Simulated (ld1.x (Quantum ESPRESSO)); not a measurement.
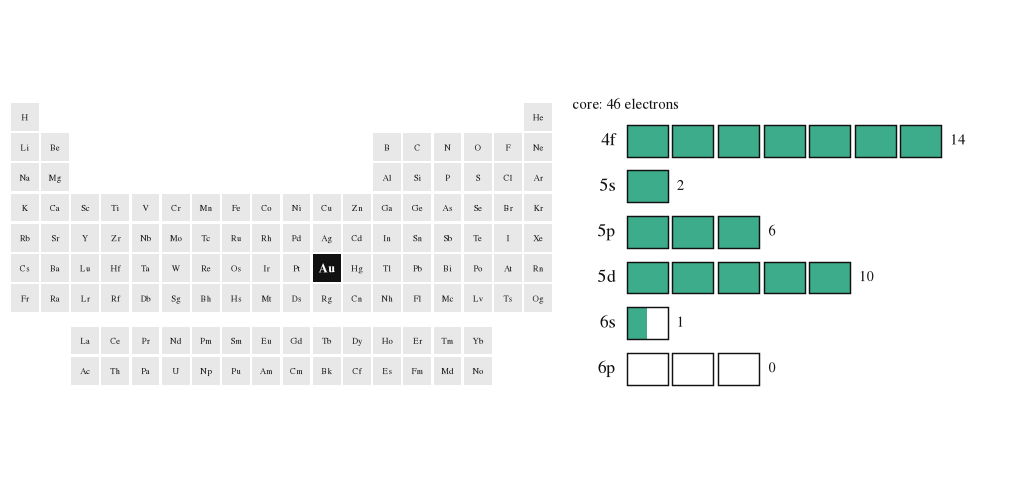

Fig. 1: Left, the place of gold in the periodic table; right, the valence shells of the reference configuration: a box for each of the 2l + 1 orbitals, shaded by the share of the shell that is filled, with the electron count at the right.

**Run report: Au, pseudopotential generation**

- system: gold (Au, Z = 79), core [Kr] 4d10, reference valence 4f14 5s2 5p6 5d10 6s1 6p0, valence charge 33.
- method: TM potential, PBE, fully relativistic, made with ld1.x (Quantum ESPRESSO) 7.5

## Outcome

| quantity | value |
| --- | --- |
| outcome | ended with an error |
| hardware | 1 CPU thread, shared host |
| wall time | 1.4 s |

## Diagnosis

The generator stopped with the message “run_pseudo: Errors in PS-KS equation”. In words: the pseudo-atom solver did not find the valence states with the expected number of nodes, which is the usual sign of a ghost state. The 5d radius (0.450 bohr) lies inside the outermost all-electron node (0.560 bohr).

## The input
```
 &input
   title='Au', zed=79., rel=2, dft='PBE', iswitch=3,
   config='[Xe] 4f14 5d10 6s1 6p0', rel_dist='average',
   nld=7, rlderiv=1.85, eminld=-10.0, emaxld=5.0, deld=0.04
 /
 &inputp
   pseudotype=2, tm=.true., lloc=-1, rcloc=0.70,
   nlcc=.true., new_core_ps=.true., rcore=0.25,
   file_pseudopw='Au.UPF', file_wfcaegen='ae.wfc', file_wfcncgen='nc.wfc', file_beta='beta', file_chi='chi'
 /
4
5S  1  0   2.00   0.00  1.55  1.55  0.0
5P  2  1   6.00   0.00  1.70  1.70  0.0
5D  3  2  10.00   0.00  0.45  0.45  0.0
4F  4  3  14.00   0.00  0.85  0.85  0.0
 &test
   configts(1)='4f14 5s2 5p6 5d10 6s1 6p0'
 /
```

Command:
```bash
ld1.x < Au.in > Au.out
```

## The program's output
```
     Program LD1 v.7.5
 state nlj           5           2   1.5000000000000000       not converged
 state nlj           5           2   2.5000000000000000       not converged
 state nlj           5           1  0.50000000000000000       not converged
 state nlj           5           1   1.5000000000000000       not converged
 state nlj           4           3   2.5000000000000000       not converged
 state nlj           4           3   3.5000000000000000       not converged
 state nlj           5           2   1.5000000000000000       not converged
 state nlj           5           2   2.5000000000000000       not converged
 state nlj           6           0  0.50000000000000000       not converged
 state nlj           6           1  0.50000000000000000       not converged
 state nlj           6           1   1.5000000000000000       not converged
 classical turning point too close to mesh           6           1           1
 classical turning point too close to mesh           6           1          -2
     --------------------------- All-electron run ----------------------------

     Au
     dirac relativistic calculation

     atomic number is 79.00
     dft =PBE   lsd =0 sic =0 latt =0  beta=0.20 tr2=1.0E-14
     Exchange-correlation= PBE
                           (   1   4   3   4   0   0   0)
     mesh =1279 r(mesh) = 100.03820 a.u. xmin = -7.00 dx = 0.01250
     1 Ry =  13.60569312 eV, c = 137.03599908

     n l j   nl                  e(Ry)          e(Ha)          e(eV)
     Spin orbit split results
     1 0 0.5 1S 1( 2.00)     -5928.1445     -2964.0723    -80656.5149
     2 0 0.5 2S 1( 2.00)     -1045.0861      -522.5431    -14219.1209
     2 1 0.5 2P 1( 2.00)     -1002.0067      -501.0034    -13632.9957
     2 1 1.5 2P 1( 4.00)      -867.0696      -433.5348    -11797.0835
     3 0 0.5 3S 1( 2.00)      -246.6382      -123.3191     -3355.6834
     3 1 0.5 3P 1( 2.00)      -227.3068      -113.6534     -3092.6671
     3 1 1.5 3P 1( 4.00)      -197.5295       -98.7648     -2687.5258
     4 0 0.5 4S 1( 2.00)       -53.5305       -26.7653      -728.3202
     4 1 0.5 4P 1( 2.00)       -45.2909       -22.6455      -616.2144
     4 1 1.5 4P 1( 4.00)       -38.1505       -19.0753      -519.0642
     3 2 1.5 3D 1( 4.00)      -165.5082       -82.7541     -2251.8534
     3 2 2.5 3D 1( 6.00)      -159.1098       -79.5549     -2164.7998
     5 0 0.5 5S 1( 2.00)        -7.9458        -3.9729      -108.1082
     5 1 0.5 5P 1( 2.00)        -5.2786        -2.6393       -71.8187
     5 1 1.5 5P 1( 4.00)        -4.0678        -2.0339       -55.3458
     4 2 1.5 4D 1( 4.00)       -24.6898       -12.3449      -335.9221
     4 2 2.5 4D 1( 6.00)       -23.3603       -11.6802      -317.8337
     4 3 2.5 4F 1( 6.00)        -6.1019        -3.0510       -83.0210
     4 3 3.5 4F 1( 8.00)        -5.8218        -2.9109       -79.2100
     5 2 1.5 5D 1( 4.00)        -0.5760        -0.2880        -7.8366
     5 2 2.5 5D 1( 6.00)        -0.4639        -0.2319        -6.3111
     6 0 0.5 6S 1( 1.00)        -0.4248        -0.2124        -5.7801
     6 1 0.5 6P 1( 0.00)        -0.0849        -0.0425        -1.1552
     6 1 1.5 6P 1( 0.00)        -0.0488        -0.0244        -0.6637
     Averaged results
     1 0     1S 1( 2.00)     -5928.1445     -2964.0723    -80656.5149
     2 0     2S 1( 2.00)     -1045.0861      -522.5431    -14219.1209
     2 1     2P 1( 6.00)      -912.0487      -456.0243    -12409.0542
     3 0     3S 1( 2.00)      -246.6382      -123.3191     -3355.6834
     3 1     3P 1( 6.00)      -207.4553      -103.7276     -2822.5729
     4 0     4S 1( 2.00)       -53.5305       -26.7653      -728.3202
     4 1     4P 1( 6.00)       -40.5306       -20.2653      -551.4476
     3 2     3D 1(10.00)      -161.6692       -80.8346     -2199.6212
     5 0     5S 1( 2.00)        -7.9458        -3.9729      -108.1082
     5 1     5P 1( 6.00)        -4.4714        -2.2357       -60.8368
     4 2     4D 1(10.00)       -23.8921       -11.9461      -325.0691
     4 3     4F 1(14.00)        -5.9419        -2.9709       -80.8433
     5 2     5D 1(10.00)        -0.5087        -0.2544        -6.9213
     6 0     6S 1( 1.00)        -0.4248        -0.2124        -5.7801
     6 1     6P 1( 0.00)        -0.0608        -0.0304        -0.8276

     final scf error:  3.9E-15 reached in  49 iterations

     Etot =  -38096.206402 Ry,  -19048.103201 Ha, -518325.293454 eV

     Ekin =   43785.087880 Ry,   21892.543940 Ha,  595726.469065 eV
     Encl =  -95978.078302 Ry,  -47989.039151 Ha,-1305848.279917 eV
     Eh   =   14827.795615 Ry,    7413.897808 Ha,  201742.436829 eV
     Exc  =    -731.011595 Ry,    -365.505797 Ha,   -9945.919430 eV

     normalization and overlap integrals

     s(1S/1S) =  1.000000  <r> =   0.0169  <r2> =    0.0004  r(max) =   0.0104
     s(2S/2S) =  1.000000  <r> =   0.0704  <r2> =    0.0059  r(max) =   0.0604
     s(2P/2P) =  1.000000  <r> =   0.0580  <r2> =    0.0042  r(max) =   0.0447
     s(2P/2P) =  1.000000  <r> =   0.0665  <r2> =    0.0054  r(max) =   0.0520
     s(3S/3S) =  1.000000  <r> =   0.1833  <r2> =    0.0386  r(max) =   0.1704
     s(3P/3P) =  1.000000  <r> =   0.1736  <r2> =    0.0352  r(max) =   0.1581
     s(3P/3P) =  1.000000  <r> =   0.1893  <r2> =    0.0416  r(max) =   0.1726
     s(4S/4S) =  1.000000  <r> =   0.4069  <r2> =    0.1870  r(max) =   0.3841
     s(4P/4P) =  1.000000  <r> =   0.4094  <r2> =    0.1909  r(max) =   0.3793
     s(4P/4P) =  1.000000  <r> =   0.4434  <r2> =    0.2236  r(max) =   0.4140
     s(3D/3D) =  1.000000  <r> =   0.1648  <r2> =    0.0319  r(max) =   0.1361
     s(3D/3D) =  1.000000  <r> =   0.1696  <r2> =    0.0336  r(max) =   0.1395
     s(5S/5S) =  1.000000  <r> =   0.9279  <r2> =    0.9667  r(max) =   0.8441
     s(5P/5P) =  1.000000  <r> =   1.0041  <r2> =    1.1406  r(max) =   0.8986
     s(5P/5P) =  1.000000  <r> =   1.1038  <r2> =    1.3808  r(max) =   0.9807
     s(4D/4D) =  1.000000  <r> =   0.4519  <r2> =    0.2362  r(max) =   0.4038
     s(4D/4D) =  1.000000  <r> =   0.4631  <r2> =    0.2479  r(max) =   0.4140
     s(4F/4F) =  1.000000  <r> =   0.4953  <r2> =    0.2974  r(max) =   0.3746
     s(4F/4F) =  1.000000  <r> =   0.5023  <r2> =    0.3060  r(max) =   0.3793
     s(5D/5D) =  1.000000  <r> =   1.5707  <r2> =    2.9799  r(max) =   1.1979
     s(5D/5D) =  1.000000  <r> =   1.6569  <r2> =    3.3460  r(max) =   1.2282
     s(6S/6S) =  1.000000  <r> =   2.8669  <r2> =    9.5073  r(max) =   2.3234
     s(6P/6P) =  1.000000  <r> =   4.4433  <r2> =   23.9471  r(max) =   3.2157
     s(6P/6P) =  1.000000  <r> =   5.3237  <r2> =   34.6520  r(max) =   3.8789

     ------------------------ End of All-electron run ------------------------

     --------------------- Generating NC pseudopotential ---------------------

      Generating local potential from pseudized AE potential:
      Matching radius rcloc =   0.7000

      Local pseudo, rcloc= 0.709 Estimated cut-off energy=    49.22 Ry

      Computing core charge for nlcc:

       r > 0.25 : true rho core
      Core charge pseudized with two Bessel functions
      Integrated core pseudo-charge :  38.53

     Fully relativistic calculation: |psi|^2

     Wfc 5S LC norm =  0.99941478 SC norm =  0.00058499 missing  0.00000023

     Wfc 5P LC norm =  0.99950042 SC norm =  0.00049933 missing  0.00000025

     Wfc 5P LC norm =  0.99958008 SC norm =  0.00041843 missing  0.00000149

     Wfc 5D LC norm =  0.99978158 SC norm =  0.00021837 missing  0.00000005

     Wfc 5D LC norm =  0.99980112 SC norm =  0.00018930 missing  0.00000958

     Wfc 4F LC norm =  0.99865907 SC norm =  0.00134093 missing  0.00000000

     Wfc 4F LC norm =  0.99868678 SC norm =  0.00131320 missing  0.00000002

      Wfc   5S  rcut= 1.538  Using Troullier-Martins method

      Wfc   5P  rcut= 1.700  Using Troullier-Martins method

      Wfc   5P  rcut= 1.700  Using Troullier-Martins method

      Wfc   5D  rcut= 0.452  Using Troullier-Martins method

      Wfc   5D  rcut= 0.452  Using Troullier-Martins method

      Wfc   4F  rcut= 0.844  Using Troullier-Martins method

      Wfc   4F  rcut= 0.844  Using Troullier-Martins method

       Warning: n=3, l=2 expected 0 nodes, found 1
       Setting wfc to zero for this iteration
       (This warning will only be printed once per wavefunction)

       Warning: n=2, l=0 expected 1 nodes, found 2
       Setting wfc to zero for this iteration
       (This warning will only be printed once per wavefunction)

     ------------------- End of pseudopotential generation -------------------

 state nlj           5           2   1.5000000000000000       not converged
 state nlj           5           2   2.5000000000000000       not converged
 state nlj           5           1  0.50000000000000000       not converged
 state nlj           5           1   1.5000000000000000       not converged
 state nlj           4           3   2.5000000000000000       not converged
 state nlj           4           3   3.5000000000000000       not converged
 state nlj           5           2   1.5000000000000000       not converged
 state nlj           5           2   2.5000000000000000       not converged
 state nlj           6           0  0.50000000000000000       not converged
 state nlj           6           1  0.50000000000000000       not converged
 state nlj           6           1   1.5000000000000000       not converged
 classical turning point too close to mesh           6           1           1
 classical turning point too close to mesh           6           1          -2
     --------------------------- All-electron run ----------------------------

     Au
     dirac relativistic calculation

     atomic number is 79.00
     dft =PBE   lsd =0 sic =0 latt =0  beta=0.20 tr2=1.0E-14
     Exchange-correlation= PBE
                           (   1   4   3   4   0   0   0)
     mesh =1279 r(mesh) = 100.03820 a.u. xmin = -7.00 dx = 0.01250
     1 Ry =  13.60569312 eV, c = 137.03599908

     n l j   nl                  e(Ry)          e(Ha)          e(eV)
     Spin orbit split results
     1 0 0.5 1S 1( 2.00)     -5928.1445     -2964.0723    -80656.5149
     2 0 0.5 2S 1( 2.00)     -1045.0861      -522.5431    -14219.1209
     2 1 0.5 2P 1( 2.00)     -1002.0067      -501.0034    -13632.9957
     2 1 1.5 2P 1( 4.00)      -867.0696      -433.5348    -11797.0835
     3 0 0.5 3S 1( 2.00)      -246.6382      -123.3191     -3355.6834
     3 1 0.5 3P 1( 2.00)      -227.3068      -113.6534     -3092.6671
     3 1 1.5 3P 1( 4.00)      -197.5295       -98.7648     -2687.5258
     4 0 0.5 4S 1( 2.00)       -53.5305       -26.7653      -728.3202
     4 1 0.5 4P 1( 2.00)       -45.2909       -22.6455      -616.2144
     4 1 1.5 4P 1( 4.00)       -38.1505       -19.0753      -519.0642
     3 2 1.5 3D 1( 4.00)      -165.5082       -82.7541     -2251.8534
     3 2 2.5 3D 1( 6.00)      -159.1098       -79.5549     -2164.7998
     5 0 0.5 5S 1( 2.00)        -7.9458        -3.9729      -108.1082
     5 1 0.5 5P 1( 2.00)        -5.2786        -2.6393       -71.8187
     5 1 1.5 5P 1( 4.00)        -4.0678        -2.0339       -55.3458
     4 2 1.5 4D 1( 4.00)       -24.6898       -12.3449      -335.9221
     4 2 2.5 4D 1( 6.00)       -23.3603       -11.6802      -317.8337
     4 3 2.5 4F 1( 6.00)        -6.1019        -3.0510       -83.0210
     4 3 3.5 4F 1( 8.00)        -5.8218        -2.9109       -79.2100
     5 2 1.5 5D 1( 4.00)        -0.5760        -0.2880        -7.8366
     5 2 2.5 5D 1( 6.00)        -0.4639        -0.2319        -6.3111
     6 0 0.5 6S 1( 1.00)        -0.4248        -0.2124        -5.7801
     6 1 0.5 6P 1( 0.00)        -0.0849        -0.0425        -1.1552
     6 1 1.5 6P 1( 0.00)        -0.0488        -0.0244        -0.6637
     Averaged results
     1 0     1S 1( 2.00)     -5928.1445     -2964.0723    -80656.5149
     2 0     2S 1( 2.00)     -1045.0861      -522.5431    -14219.1209
     2 1     2P 1( 6.00)      -912.0487      -456.0243    -12409.0542
     3 0     3S 1( 2.00)      -246.6382      -123.3191     -3355.6834
     3 1     3P 1( 6.00)      -207.4553      -103.7276     -2822.5729
     4 0     4S 1( 2.00)       -53.5305       -26.7653      -728.3202
     4 1     4P 1( 6.00)       -40.5306       -20.2653      -551.4476
     3 2     3D 1(10.00)      -161.6692       -80.8346     -2199.6212
     5 0     5S 1( 2.00)        -7.9458        -3.9729      -108.1082
     5 1     5P 1( 6.00)        -4.4714        -2.2357       -60.8368
     4 2     4D 1(10.00)       -23.8921       -11.9461      -325.0691
     4 3     4F 1(14.00)        -5.9419        -2.9709       -80.8433
     5 2     5D 1(10.00)        -0.5087        -0.2544        -6.9213
     6 0     6S 1( 1.00)        -0.4248        -0.2124        -5.7801
     6 1     6P 1( 0.00)        -0.0608        -0.0304        -0.8276

     final scf error:  3.9E-15 reached in  49 iterations

     Etot =  -38096.206402 Ry,  -19048.103201 Ha, -518325.293454 eV

     Ekin =   43785.087880 Ry,   21892.543940 Ha,  595726.469065 eV
     Encl =  -95978.078302 Ry,  -47989.039151 Ha,-1305848.279917 eV
     Eh   =   14827.795615 Ry,    7413.897808 Ha,  201742.436829 eV
     Exc  =    -731.011595 Ry,    -365.505797 Ha,   -9945.919430 eV

     normalization and overlap integrals

     s(1S/1S) =  1.000000  <r> =   0.0169  <r2> =    0.0004  r(max) =   0.0104
     s(2S/2S) =  1.000000  <r> =   0.0704  <r2> =    0.0059  r(max) =   0.0604
     s(2P/2P) =  1.000000  <r> =   0.0580  <r2> =    0.0042  r(max) =   0.0447
     s(2P/2P) =  1.000000  <r> =   0.0665  <r2> =    0.0054  r(max) =   0.0520
     s(3S/3S) =  1.000000  <r> =   0.1833  <r2> =    0.0386  r(max) =   0.1704
     s(3P/3P) =  1.000000  <r> =   0.1736  <r2> =    0.0352  r(max) =   0.1581
     s(3P/3P) =  1.000000  <r> =   0.1893  <r2> =    0.0416  r(max) =   0.1726
     s(4S/4S) =  1.000000  <r> =   0.4069  <r2> =    0.1870  r(max) =   0.3841
     s(4P/4P) =  1.000000  <r> =   0.4094  <r2> =    0.1909  r(max) =   0.3793
     s(4P/4P) =  1.000000  <r> =   0.4434  <r2> =    0.2236  r(max) =   0.4140
     s(3D/3D) =  1.000000  <r> =   0.1648  <r2> =    0.0319  r(max) =   0.1361
     s(3D/3D) =  1.000000  <r> =   0.1696  <r2> =    0.0336  r(max) =   0.1395
     s(5S/5S) =  1.000000  <r> =   0.9279  <r2> =    0.9667  r(max) =   0.8441
     s(5P/5P) =  1.000000  <r> =   1.0041  <r2> =    1.1406  r(max) =   0.8986
     s(5P/5P) =  1.000000  <r> =   1.1038  <r2> =    1.3808  r(max) =   0.9807
     s(4D/4D) =  1.000000  <r> =   0.4519  <r2> =    0.2362  r(max) =   0.4038
     s(4D/4D) =  1.000000  <r> =   0.4631  <r2> =    0.2479  r(max) =   0.4140
     s(4F/4F) =  1.000000  <r> =   0.4953  <r2> =    0.2974  r(max) =   0.3746
     s(4F/4F) =  1.000000  <r> =   0.5023  <r2> =    0.3060  r(max) =   0.3793
     s(5D/5D) =  1.000000  <r> =   1.5707  <r2> =    2.9799  r(max) =   1.1979
     s(5D/5D) =  1.000000  <r> =   1.6569  <r2> =    3.3460  r(max) =   1.2282
     s(6S/6S) =  1.000000  <r> =   2.8669  <r2> =    9.5073  r(max) =   2.3234
     s(6P/6P) =  1.000000  <r> =   4.4433  <r2> =   23.9471  r(max) =   3.2157
     s(6P/6P) =  1.000000  <r> =   5.3237  <r2> =   34.6520  r(max) =   3.8789

     ------------------------ End of All-electron run ------------------------

     Computing logarithmic derivative in   1.84379

       Warning: n=2, l=1 expected 0 nodes, found 1
       Setting wfc to zero for this iteration
       (This warning will only be printed once per wavefunction)

       Warning: n=4, l=3 expected 0 nodes, found 1
       Setting wfc to zero for this iteration
       (This warning will only be printed once per wavefunction)

       Warning: n=1, l=0 expected 0 nodes, found 1
       Setting wfc to zero for this iteration
       (This warning will only be printed once per wavefunction)

 %%%%%%%%%%%%%%%%%%%%%%%%%%%%%%%%%%%%%%%%%%%%%%%%%%%%%%%%%%%%%%%%%%%%%%%%%%%%%%
     Error in routine run_pseudo (1):
     Errors in PS-KS equation
 %%%%%%%%%%%%%%%%%%%%%%%%%%%%%%%%%%%%%%%%%%%%%%%%%%%%%%%%%%%%%%%%%%%%%%%%%%%%%%

     stopping ...
```

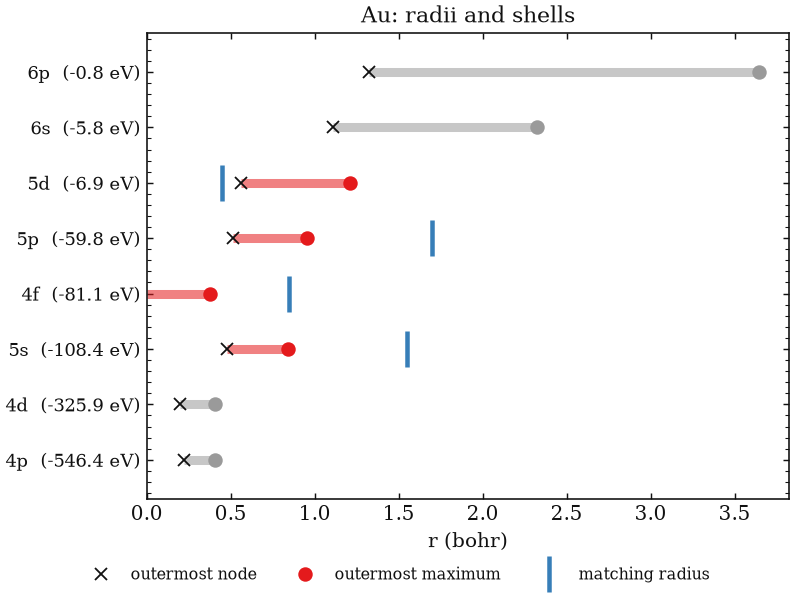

Fig. 2: Outer shells of the all-electron reference atom: each bar runs from the outermost node (or the nucleus) to the outermost maximum of u(r); the tick is the radius chosen for the pseudo-wave. Shells without a tick have no pseudo-wave of their own. Levels, nodes and maxima are from ld1.x, scalar-relativistic.

- Radii against the shells: 5s: 1.55 bohr, outside the maximum; 4f: 0.85 bohr, outside the maximum; 5p: 1.70 bohr, outside the maximum; 5d: 0.45 bohr, inside the outermost node.
